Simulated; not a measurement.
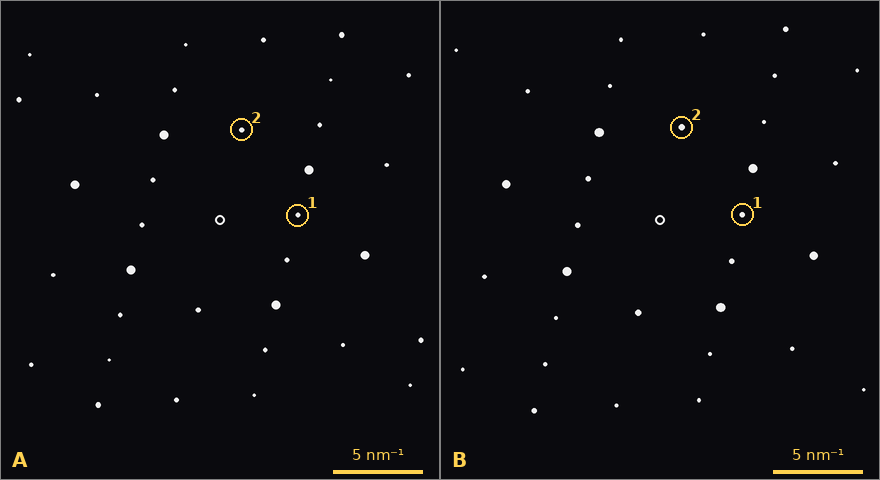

Kinematic electron diffraction patterns (120 kV, B = 0.5 Å², same scale) along [1-10] of the run's own cell, for the start and the end of one relaxation of Co2Os with DFT, PAW plane waves, pbe, spin-orbit. k mesh 6×6×6. The start is a generated model structure, and the relaxation ends in the nearest stationary point of its symmetry, not necessarily the ground state. Spot 1 is -1 -1 -1 and spot 2 is 0 0 -2 in both.

Start structure:

```
Os Co
1.0
     0.00000    4.27127    0.00000
     0.00000   -2.13563    3.94101
     3.71348    2.13563    0.00000
Os Co
2 4
Direct
  0.00000 0.00000 0.00000
  0.25000 0.50000 0.50000
  0.67000 0.00000 0.66000
  0.33000 0.00000 0.34000
  0.58000 0.50000 0.84000
  0.92000 0.50000 0.16000
```

Q: Which pattern belongs to the start structure, and which to the relaxed one?

A: B is the start: its cell gives d(1) = 2.143 Å, d(2) = 1.857 Å and an angle of 73.2°. A is the relaxed structure, with d(1) = 2.264 Å (+5.7 %), d(2) = 1.908 Å (+2.8 %) and 72.7°.

Q: Name reflections whose intensity changes strongly on relaxation.

A: 0 0 2 goes from 22 to 9.2 % of the strongest spot.

Q: Summarise the relaxation behind the change.

A: The volume changed by +13.1 % to 11.79 Å³ an atom; with the mean shift removed, the atoms moved by up to 0.07 Å relative to the cell; the space group stayed Fddd (No. 70); the free energy fell by 260 meV an atom. Relaxed cell: a = 4.382 Å, b = 4.762 Å, c = 4.401 Å, α = 103.24°, β = 60.14°, γ = 117.39°.

The run behind this (6 atoms in its input) took 55 min of wall time on 2 threads of Arm Neoverse N1, with a peak memory of 1.4 GiB. Launch command: `dft run input.yaml --threads 2 --pin off --max-ram 2560MiB --backend cpu --events-out ev --progress --plain --runs-dir out`. The host was shared with other jobs. The program was a development build.
